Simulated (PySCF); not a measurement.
# C3H4 (propyne): levels of theory compared

Aim: a comparison of 6 runs (HF/STO-3G, HF/3-21G, B3LYP/6-31G*, BLYP/def2-SVPD, r2SCAN/def2-SVPD, wB97M-V/def2-SVPD) of C3H4 (propyne). The job is set up through a Python script.

The results are computed with PySCF 2.14.0.

1 further run of the same task is left out (set aside as unsound or not needed).

## 1. Starting point

The species is C3H4 (7 atoms), meant as a singlet with charge 0. As SMILES, `C#CC`. The coordinates come from a PBE0-D4/def2-TZVP relaxation.

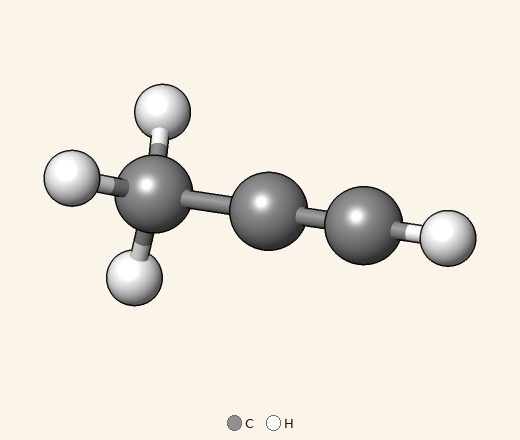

The structure, seen from a chosen angle (carbon grey, hydrogen white).

## 2. A single-point energy at HF/STO-3G (run 1)

run.py reads:

```python
from pyscf import gto

system = gto.M(
    atom='''
C     -2.545820    -1.265304    -1.496588
C     -0.748955    -0.372257    -0.440514
C      1.421320     0.706361     0.835599
H     -4.138992    -2.056910    -2.433438
H      2.383379     2.072803    -0.376717
H      0.849753     1.677737     2.565379
H      2.779352    -0.762429     1.346279
''',
    verbose=4,
    charge=0,
    spin=0,
    basis='sto-3g',
    max_memory=1860,
    unit='bohr',
)

hf = system.RHF()
hf.conv_tol = 1e-10
hf.kernel()
if not hf.converged:
    hf = hf.newton().run(hf.mo_coeff, hf.mo_occ)

energy = hf.e_tot
print(f'total energy: {energy:.8f} hartree')
```

The run is started by

```
$ OMP_NUM_THREADS=1 python run.py
```

Standard output:

```text
PySCF version 2.14.0

[... 57 lines left out ...]
converged SCF energy = -114.445420869875
total energy: -114.44542087 hartree
```

It took 1.1 s on 1 thread of Arm Neoverse N1, shared host; peak memory 0.12 GiB.

## 3. The energy at HF/3-21G (run 2)

input.py reads:

```python
from pyscf import gto

system = gto.M(
    atom='''
C       -1.347190      -0.669570      -0.791960
C       -0.396330      -0.196990      -0.233110
C        0.752130       0.373790       0.442180
H       -2.190260      -1.088470      -1.287720
H        1.261230       1.096880      -0.199350
H        0.449670       0.887820       1.357540
H        1.470770      -0.403460       0.712420
''',
    basis='3-21g',
    max_memory=1860,
    verbose=3,
    spin=0,
)

mf = system.RHF()
mf.conv_tol = 1e-10
mf.kernel()
if not mf.converged:
    mf = mf.newton().run(mf.mo_coeff, mf.mo_occ)

e_final = mf.e_tot
print('E(%s) = %.9f' % ('HF', e_final))
```

The run is started by

```
$ OMP_NUM_THREADS=1 python input.py
```

Standard output:

```text
converged SCF energy = -115.224647843798
E(HF) = -115.224647844
```

It took 1.1 s on 1 thread of Arm Neoverse N1, shared host; peak memory 0.12 GiB.

Runs 3 to 5 aren't shown in full; the table further down has their settings and results.

## 4. A single-point energy at wB97M-V/def2-SVPD (run 6)

input.xyz reads:

```xyz
7

C     -1.347190    -0.669570    -0.791960
C     -0.396330    -0.196990    -0.233110
C      0.752130     0.373790     0.442180
H     -2.190260    -1.088470    -1.287720
H      1.261230     1.096880    -0.199350
H      0.449670     0.887820     1.357540
H      1.470770    -0.403460     0.712420
```

input.py reads:

```python
from pyscf import gto, dft

mol = gto.M(
    atom='input.xyz',
    verbose=4,
    max_memory=1860,
    spin=0,
    basis='def2-svpd',
)

mf = dft.RKS(mol)
mf.xc = 'wb97m-v'
mf.grids.level = 5
mf.nlcgrids.level = 1
mf.conv_tol = 1e-10
mf.kernel()
if not mf.converged:
    mf = mf.newton().run(mf.mo_coeff, mf.mo_occ)

e_tot = mf.e_tot
print('E(%s) = %.9f' % ('WB97M-V', e_tot))
```

The run is started by

```
$ OMP_NUM_THREADS=1 python input.py
```

Standard output:

```text
PySCF version 2.14.0

[... 85 lines left out ...]
converged SCF energy = -116.507777680009
E(WB97M-V) = -116.507777680
```

Wall time 95 s (1 thread of Arm Neoverse N1, shared host); peak memory 0.5 GiB.

## 5. All runs side by side

| run | level | integration grid | nlc grid | energy (Eh) | dipole moment (D) | HOMO energy (eV) | LUMO energy (eV) | wall time |
| --- | --- | --- | --- | --- | --- | --- | --- | --- |
| 1 | HF/STO-3G | – | – | -114.445421 | 0.47 | -8.84 | 10.81 | 1.1 s |
| 2 | HF/3-21G | – | – | -115.224648 | 0.69 | -10.42 | 6.18 | 1.1 s |
| 3 | B3LYP/6-31G* (spherical functions) | 5 | – | -116.650427 | 0.68 | -7.07 | 1.75 | 10 s |
| 4 | BLYP/def2-SVPD | 5 | – | -116.515033 | 0.81 | -6.35 | 0.11 | 20 s |
| 5 | r2SCAN/def2-SVPD | 5 | – | -116.490572 | 0.85 | -6.73 | 0.62 | 43 s |
| 6 | wB97M-V/def2-SVPD | 5 | 1 | -116.507778 | 0.78 | -10.04 | 1.72 | 95 s |

## 6. Outcome

| quantity | value |
| --- | --- |
| run 6: total energy | -116.50778 Eh |
| run 6: dipole moment | 0.78 D |
| run 6: HOMO energy | -10.04 eV |
| run 6: LUMO energy | 1.72 eV |
| run 6: HOMO–LUMO gap | 11.76 eV |

In words: The dipole moment (its size) runs from 0.47 D (HF/STO-3G) to 0.85 D (r2SCAN/def2-SVPD). The two ends differ in method and basis. The HOMO–LUMO gap runs from 6.46 eV (BLYP/def2-SVPD) to 19.64 eV (HF/STO-3G). Totals of different functionals can't be ranked against each other. In run 1 the basis is minimal, so the values are rough. All runs together took 2.8 min, the longest 95 s.
